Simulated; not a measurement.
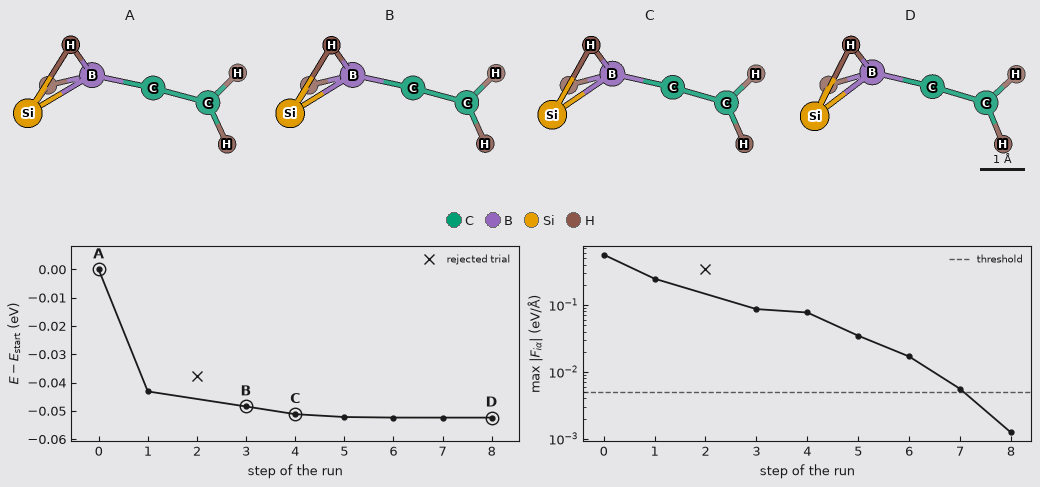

Frames of a relaxation of C$_{2}$H$_{4}$BSi (charge +1), marked on the history of the run. Style: ball-and-stick. Shown at a tilt.



These are results of an electronic-structure code, RKS PBE0-D4/def2-TZVP, not measurements.

Input file:
```yaml
crystal:
  periodic: [false, false, false]
  atoms:
    - {symbol: C, position_ang: [0.675209, 1.052532, -1.561627]}
    - {symbol: C, position_ang: [0.046029, 0.518227, -0.553238]}
    - {symbol: B, position_ang: [-0.589587, -0.135474, 0.563345]}
    - {symbol: Si, position_ang: [-0.253907, -1.684945, 1.638870]}
    - {symbol: H, position_ang: [0.282400, 1.974381, -2.040439]}
    - {symbol: H, position_ang: [-0.441015, 0.137377, 1.813939]}
    - {symbol: H, position_ang: [-1.544574, -0.999262, 0.518822]}
    - {symbol: H, position_ang: [1.608432, 0.628384, -1.983308]}
basis:
  gaussian: {orbitals: def2-TZVP}
total_charge: 1
hamiltonian: {xc: pbe0, dispersion: d4}
relax: {f_tol: 0.005, max_steps: 200}
```

Command:
```bash
dft run in.yaml --threads 2 --pin off --events-out ev --progress --plain --max-ram 4352MiB
```

> What happens along the run?

The energy falls by 0.052 eV in 7 accepted moves (8 points after the start). Largest force component: 0.57 eV/Å at the start, 0.0012 eV/Å at the end. The line search rejected the trial step at point 2 of the run, counted from 0. The largest move after the best rigid fit is that of Si4, 0.17 Å. By element the largest moves are Si 0.17 Å, H 0.09 Å, B 0.07 Å, C 0.04 Å. Among the contacts that change: B3–Si4 1.916 → 1.883 Å, B3–H6 1.289 → 1.268 Å, C1–H5 1.111 → 1.091 Å, C1–C2 1.303 → 1.285 Å. Among the angles between lasting bonds that change: C2–B3–Si4 136.4° → 128.7°. From step 0 to 3: Si4 moves most (0.05 Å), energy −0.048 eV. From step 3 to 4: Si4 moves most (0.06 Å), energy −0.003 eV. From step 4 to 8: Si4 moves most (0.07 Å), energy −0.001 eV.

The PBE0-D4/def2-TZVP run behind this (8 atoms in its input) needed 19 s of wall time on 2 threads of Intel Xeon Platinum 8488C. The host was shared, so the time is rough. The program was a development build.
